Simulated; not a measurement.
**H5NOSi···HF: density, localisation and related maps**

Input

```
crystal:
  periodic: [false, false, false]
  atoms:
    - { symbol: Si, position_ang: [-0.609146, 0.33658, -0.653262] }
    - { symbol: "N", position_ang: [0.142235, -1.237864, -0.227956] }
    - { symbol: H, position_ang: [-1.058971, 0.387704, -2.070479] }
    - { symbol: H, position_ang: [-1.775642, 0.441831, 0.264831] }
    - { symbol: O, position_ang: [0.500946, 1.557352, -0.526798] }
    - { symbol: H, position_ang: [0.905062, -0.190102, 1.677537] }
    - { symbol: F, position_ang: [0.722371, 0.645583, 2.007859] }
    - { symbol: H, position_ang: [-0.500343, -1.987779, 0.022692] }
    - { symbol: H, position_ang: [0.840316, -1.601512, -0.874405] }
    - { symbol: H, position_ang: [0.833174, 1.648107, 0.37998] }
basis:
  gaussian: { orbitals: def2-SVP }
hamiltonian:
  xc: b3lyp
relax:
  f_tol: 0.03
  max_steps: 50
output:
  orbitals: {}
```

Command:

```sh
dft run input.yaml --threads 2 --pin off --max-ram 3072MiB --backend cpu --events-out ev --progress --plain --runs-dir out
```

The fields are those of the run's last geometry, not of the input's.

Theory: RKS B3LYP/def2-SVP.

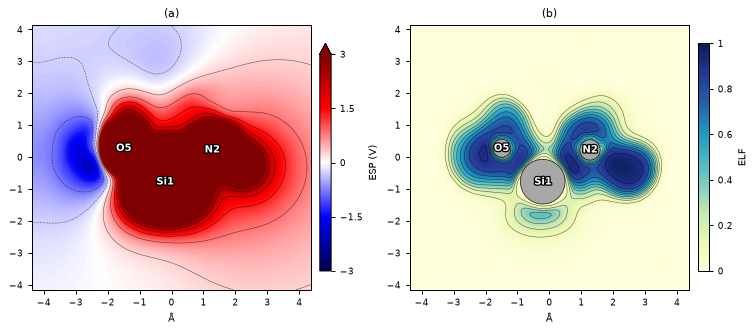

Figure 1. (a) molecular electrostatic potential; (b) ELF on the plane of atoms N2, Si1 and O5. Grey discs cover the atomic cores in the ELF map.

Read the bonding off the picture.

Answer. Atoms in the plane: Si, N and O.
Si–O (1.65 Å): the ELF peaks at about 0.85 between the atoms; a polar covalent bond.
Si–N (1.78 Å): the ELF peaks at about 0.95 between the atoms; a shared but strongly polarised pair.
The ELF also peaks beside O5, away from the bonds: lone-pair regions.
Outside the dense part of the complex the potential is most negative (−2.0 V) near O5.

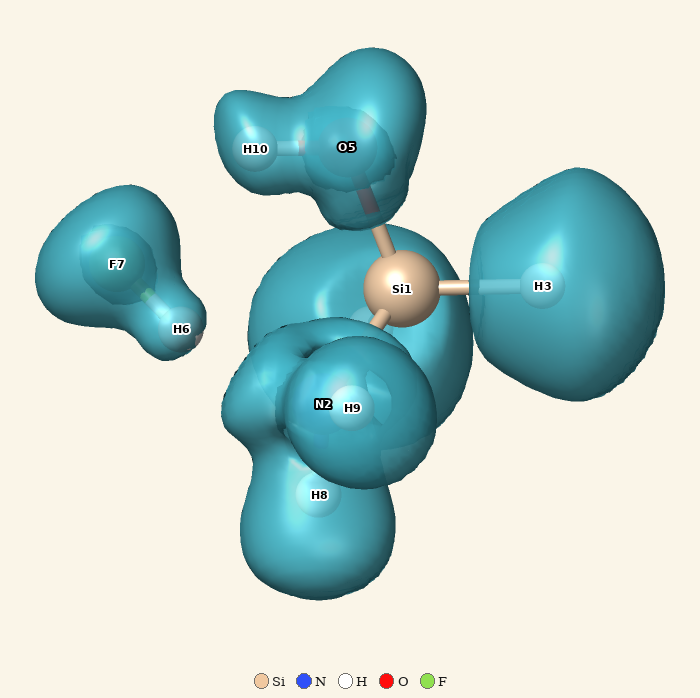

Figure 2. Isosurface of the electron localisation function at 0.75 (cyan), seen at an oblique angle. Only the valence region is drawn (cores and ρ < 0.01 e/Å³ removed).

What do the ELF domains correspond to?

Answer. The surface consists of two regions around hydrogen nuclei, one joined region spread over several atoms (F, H), in which their bonds and any lone pairs are merged, one joined region spread over several atoms (H, N), in which their bonds and any lone pairs are merged and one joined region spread over several atoms (H, O), in which their bonds and any lone pairs are merged.


N2···H6 (1.68 Å): the ELF dips to about 0.25 between them (by its geometry a hydrogen bond between the two molecules, with no shared pair).

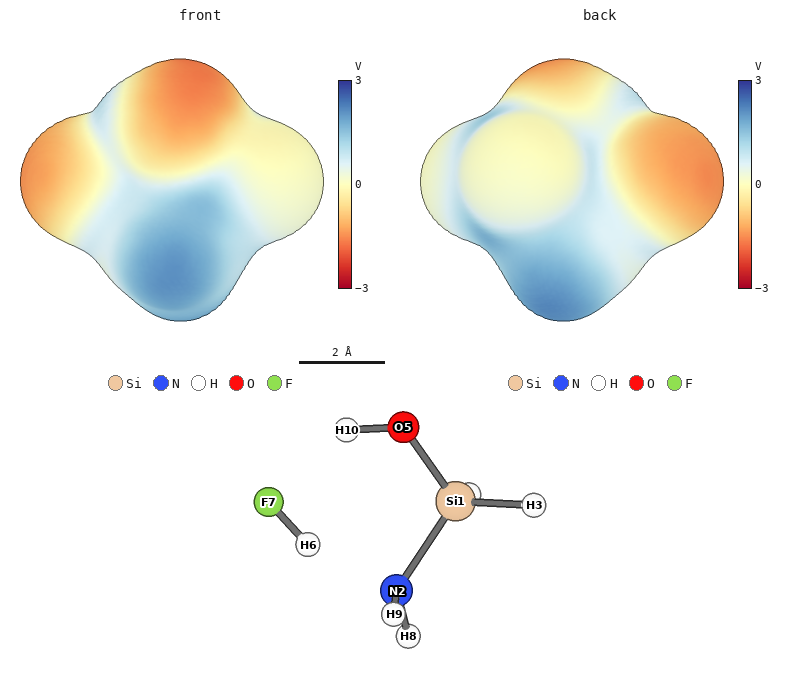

Figure 3. The molecular electrostatic potential painted on the density surface at 0.002 e/bohr³, seen from the front and from behind; the colour scale runs from red (negative) to blue (positive). The bare structure is drawn below in the same view.

Describe the electrostatic potential map.

Answer. The most negative region (about −1.6 V) lies over O5, the most positive (about +2.1 V) over H8 and H9. O5 is a likely acceptor of a hydrogen bond.

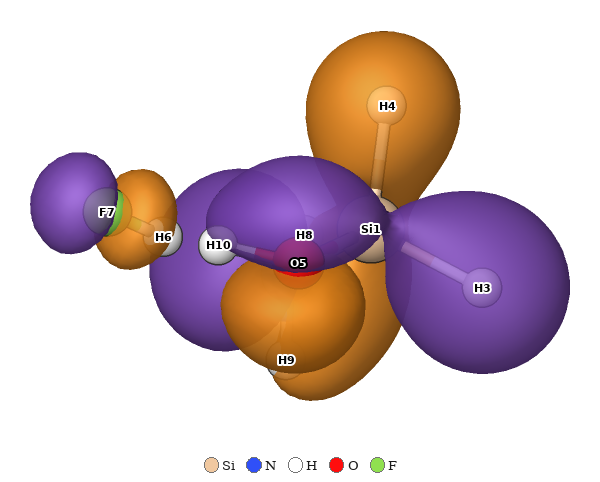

Figure 4. The HOMO at ±0.08 Å⁻³ᐟ² (orange and purple are the two phases), seen from one side.

What is the character of this orbital?

Answer. It lies mainly on N2 (about 30 %), O5 (about 20 %), Si1 (about 15 %), H3 (about 10 %) and H4 (about 5 %). Its energy is −8.28 eV.

The B3LYP/def2-SVP relaxation behind this (10 atoms in its input) needed 15 s of wall time on 2 threads of Intel Xeon at 2.8 GHz (Skylake/Cascade Lake), with a peak memory of 0.2 GiB. The host was shared, and the program was a development build.
